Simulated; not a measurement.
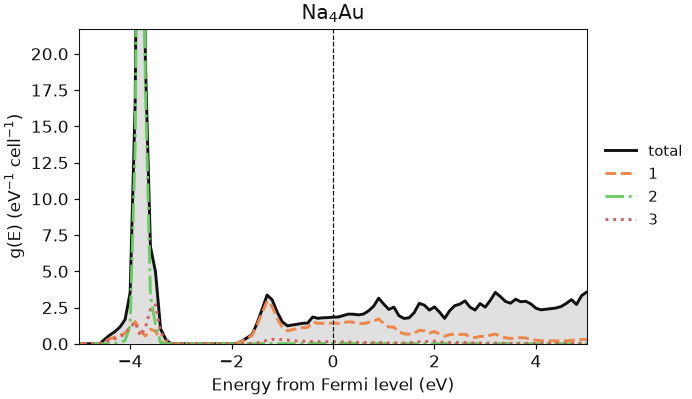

Density of states. Energies are counted from the Fermi level. The partial curves are projected on Löwdin-orthogonalised atomic shells; they sum to less than the total at higher energies, where shells without a projector contribute.

Structure: Na4Au, space group I422, 5 atoms in the cell.

Level of theory: DFT PBE, scalar-relativistic, plane waves, PAW, no spin polarisation, 8×8×8 k mesh, Gaussian smearing of 0.1 eV.

> The numbered curves are projections. Which is which? The candidates: Au 5d, Au 6s, Na 3s.

1 is Na 3s; 2 is Au 5d; 3 is Au 6s.

> What is the density of states at the Fermi level?

It is a metal. The density of states at the Fermi level is about 1.8 per eV and cell (mean within 0.25 eV), or 0.37 per atom.

The structure is an invented one, so it need not be a known or stable phase. Spin-orbit coupling is left out, which matters for Au.

Run time: the PBE single point behind this (5 atoms in its input) took 2.2 min (wall time) on one thread of Arm Neoverse V2, with a peak memory of 0.68 GiB. The host was shared with other jobs. The program was a development build.
